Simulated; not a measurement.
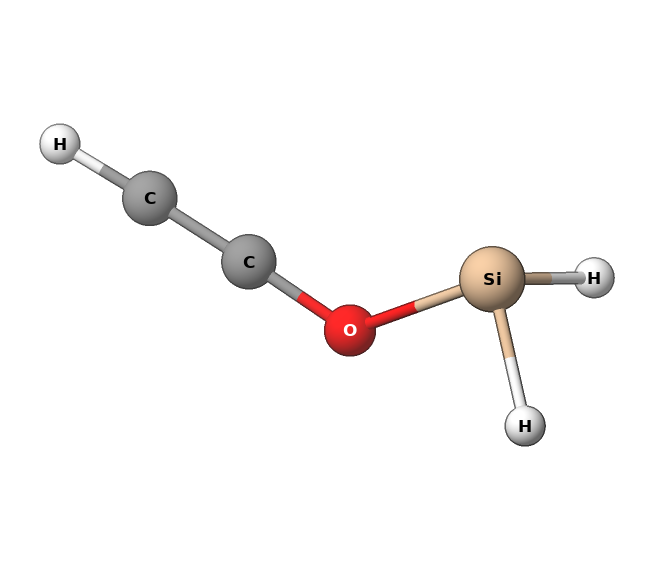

Ball-and-stick drawing of a structure.

The species has charge −1 and is a spin singlet. The computed structure is the end point of a PBE-D4/def2-SVPD optimisation. No frequency run is at hand to confirm it as a minimum.

What does the picture show?

The species is C₂H₃OSi⁻. The point group is C1. Coordination, clear cases only: 1 C linear; 1 Si trigonal pyramidal; 1 O bent.

Cost: the calculation behind this (7 atoms in its input) took 30 s of wall time on 2 threads of Arm Neoverse V1. The host was shared, and the program was a development build.
